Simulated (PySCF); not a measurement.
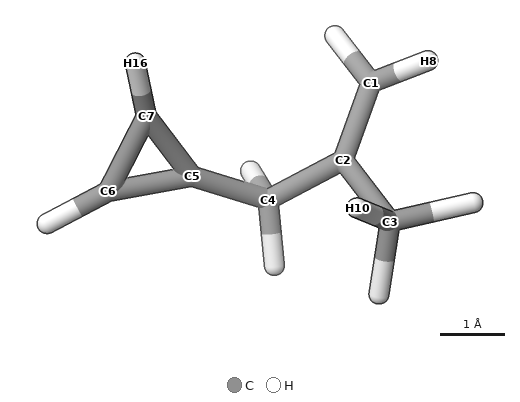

*The structure (stick view, seen on its broad side; atoms are numbered from 1 in the order of the input).*

## Excited-state calculation of C₇H₉ (charge +1)

The run: excited-state calculation of C₇H₉, charge +1, SMILES C=C(C)C[c+]1cc1. Method and program: TDDFT CAM-B3LYP/def2-SVPD, vertical, gas phase, core orbitals frozen in the response (PySCF 2.14.0).

The geometry comes from this level: GFN2-xTB, normal-mode sample at 300 K. It belongs to a series of runs on one base structure; here: normal-mode sample 1 at 300 K.

**Input file**
```
{"job": {"kind": "uv", "xc": "CAM-B3LYP", "basis": "def2-SVPD", "nstates": 5, "ntriplets": 2}, "charge": 1, "multiplicity": 1}
C     -1.457527    -0.073305     1.371831
C     -0.938942     0.245786     0.185494
C     -1.230881     1.498607    -0.530289
C     -0.171673    -0.686119    -0.667749
C      1.192996    -0.745822    -0.308285
C      2.533175    -0.977870    -0.613599
C      2.196230    -0.593389     0.692316
H     -2.033826     0.663811     1.893146
H     -1.207179    -0.985283     1.925488
H     -0.231714     2.224802    -0.153010
H     -1.273381     1.299258    -1.747761
H     -2.432576     1.936993    -0.121134
H     -0.349744    -0.574087    -1.705732
H     -0.400560    -1.806499    -0.452737
H      3.367164    -1.333478    -1.217114
H      2.648317    -0.304591     1.616355
```

The first line tells a small driver script what to run in PySCF; the rest is the geometry in Å.

Launched with:
```bash
OMP_NUM_THREADS=1 python <driver script> task.json out
```

**Log**
```
coarse grid: 13184 points
cycle   1  E = -271.2466808473  dE =  1.284e+00  |g| = 3.607e-01  |ddm| = 8.656e+00
cycle   2  E = -271.2681783236  dE = -2.150e-02  |g| = 3.107e-01  |ddm| = 2.095e+00
cycle   3  E = -271.2927214798  dE = -2.454e-02  |g| = 6.594e-02  |ddm| = 8.519e-01
cycle   4  E = -271.2935438529  dE = -8.224e-04  |g| = 3.840e-02  |ddm| = 1.828e-01
cycle   5  E = -271.2939166233  dE = -3.728e-04  |g| = 3.935e-03  |ddm| = 9.538e-02
cycle   6  E = -271.2939213781  dE = -4.755e-06  |g| = 1.686e-03  |ddm| = 1.428e-02
final grid: 126808 points
cycle   7  E = -271.3536574615  dE = -3.730e-05  |g| = 3.107e-03  |ddm| = 1.225e-01
cycle   8  E = -271.3536583352  dE = -8.737e-07  |g| = 2.713e-03  |ddm| = 1.722e-02
cycle   9  E = -271.3536601517  dE = -1.817e-06  |g| = 5.478e-04  |ddm| = 6.706e-03
cycle  10  E = -271.3536602219  dE = -7.019e-08  |g| = 1.806e-04  |ddm| = 1.303e-03
cycle  11  E = -271.3536602301  dE = -8.267e-09  |g| = 4.230e-05  |ddm| = 4.898e-04
cycle  12  E = -271.3536602306  dE = -5.024e-10  |g| = 9.719e-06  |ddm| = 1.213e-04
```

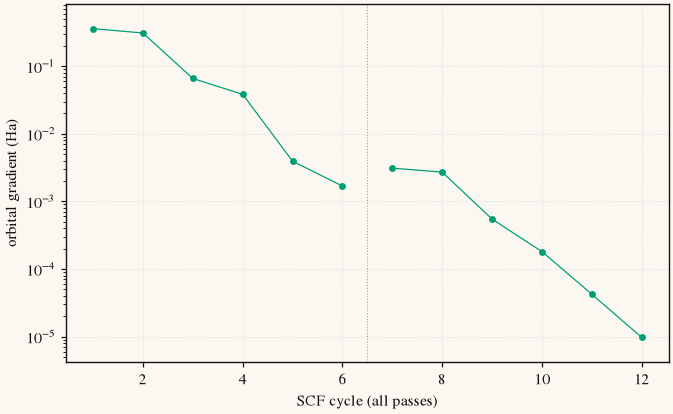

*Convergence of the self-consistent field: orbital gradient against the SCF cycle. The dotted line marks the change from a coarse to the final integration grid.*

The first 6 cycles use a coarse grid, the final grid takes over at cycle 7, and the field converges after 12 cycles in all.

```
converged SCF energy = -271.3536602306

Static polarisability (au): isotropic 76.504, principal 62.461 75.424 91.628

Singlet excitations
state   eV       nm        f      main configurations
  1   3.9771    311.7   0.00154   H->L 0.62, H->L+1 0.37
  2   4.2870    289.2   0.00128   H->L+1 0.62, H->L 0.37
  3   6.2949    197.0   0.03301   H-1->L 0.46, H-1->L+1 0.21, H-2->L 0.12
  4   6.4711    191.6   0.02227   H-1->L+1 0.33, H-1->L 0.20, H-7->L 0.12
  5   6.5085    190.5   0.14114   H->L+2 0.91

Triplet excitations (Tamm-Dancoff, eV): 3.7956 3.9848
```

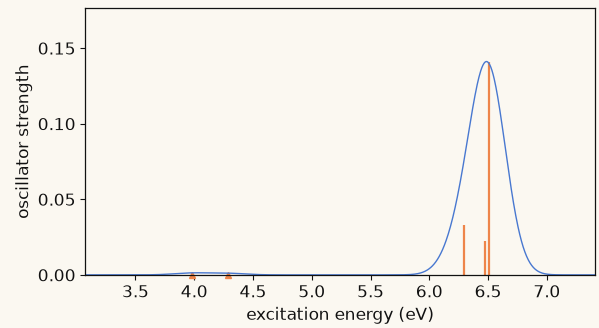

*Computed excitations as sticks (degenerate states added up, dark ones marked on the axis), with a Gaussian envelope of 0.35 eV full width at half maximum, scaled to the tallest.*

Of the 5 states the lowest lies at 3.98 eV (f = 0.002); the strongest line is at 6.51 eV, or 190 nm (f = 0.141).

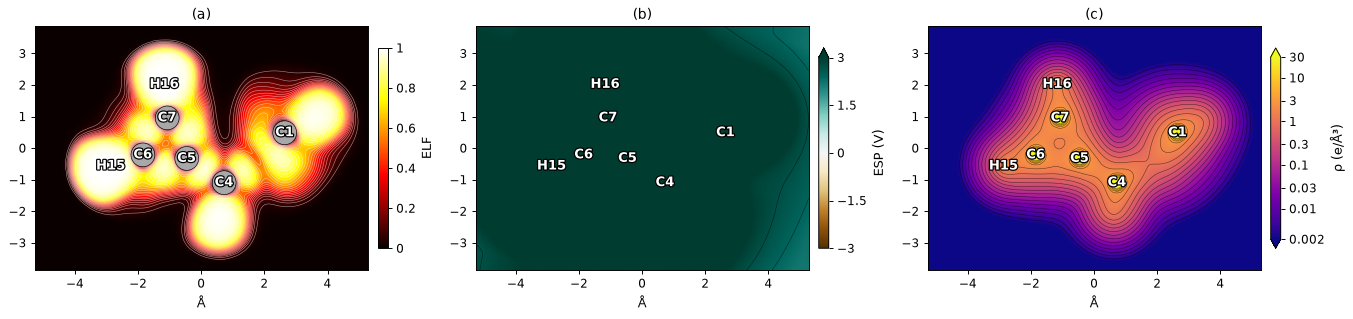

*(a) ELF; (b) molecular electrostatic potential; (c) electron density on the plane of atoms C5, C6 and C7. Grey discs, where drawn, cover atomic cores.*

The plane passes through C and H nuclei. The potential has no marked negative region in this plane.

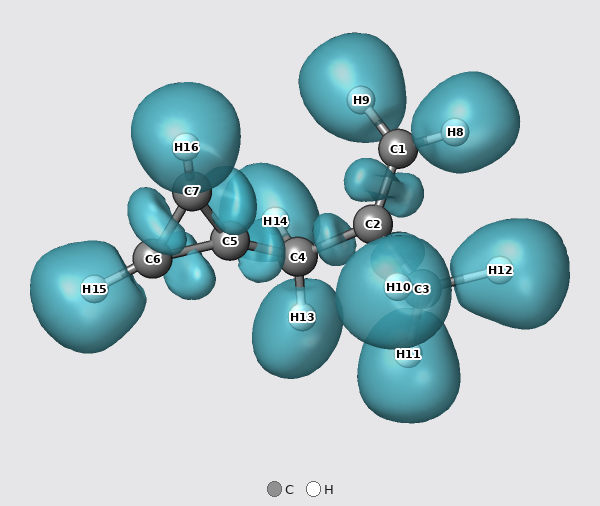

*Isosurface of the electron localisation function at 0.8 (cyan), seen face on. Core shells and regions of very low density are left out.*

The ELF exceeds this value in seven regions between bonded C–C atoms (shared pairs) and nine regions around hydrogen nuclei. Profiles from the grid: C–C (1.33 Å): the ELF peaks at about 0.95 between the atoms; a multiple bond by its length, whose ELF region spreads away from the axis.

**Summary**

- outcome: converged
- total energy: −271.353660 hartree
- HOMO: −12.48 eV
- LUMO: −5.90 eV
- mean polarisability: 76.50 a.u.
- lowest singlet excitation: 3.98 eV
- hardware: 1 CPU thread, shared host
- wall time: 73 s
- peak memory: 1.1 GiB

Hardware: one thread of Arm Neoverse N1. The machine was shared with other jobs.
